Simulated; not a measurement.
# The band structure of 1T-SnBr₂ monolayer

1T-SnBr₂ monolayer, a = 4.300 Å in the plane. The bands below were taken from a PBE calculation by the program (a plane-wave cutoff of 420 eV and 18 × 18 × 1 k-points). Zero is the top of the valence band.

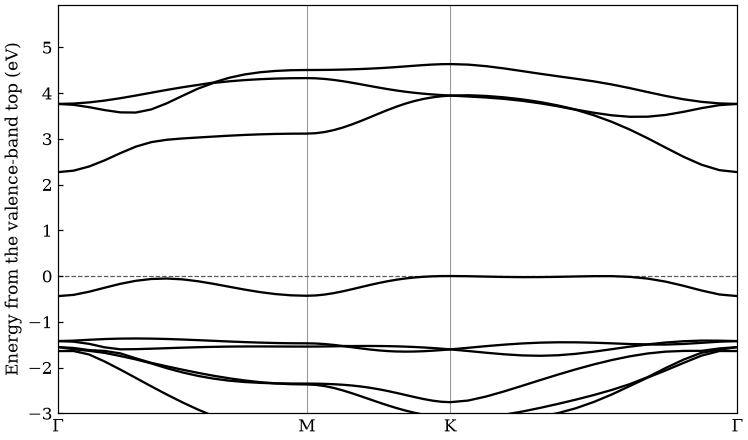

## Read from the plot

1. Where on the path does the valence band peak?
2. Where is the bottom of the conduction band?
3. Is the gap on this path direct, and how large is it?

## Answers

1. At K. Another maximum, between Γ and K (about 50 % of the way from Γ), lies only 3 meV lower.
2. At Γ.
3. Indirect, 2.27 eV; the smallest vertical gap is 2.71 eV.

PBE as a rule gives too small a gap, so the measured one is probably larger. Spin–orbit coupling is left out.

Measured cost: 11 s on 4 threads of Intel Xeon Platinum 8488C (Sapphire Rapids), shared host (SCF, bands and DOS, PBE-D3(BJ), SnBr2, 3 atoms, k-mesh 18×18×1, cutoff 420 eV).
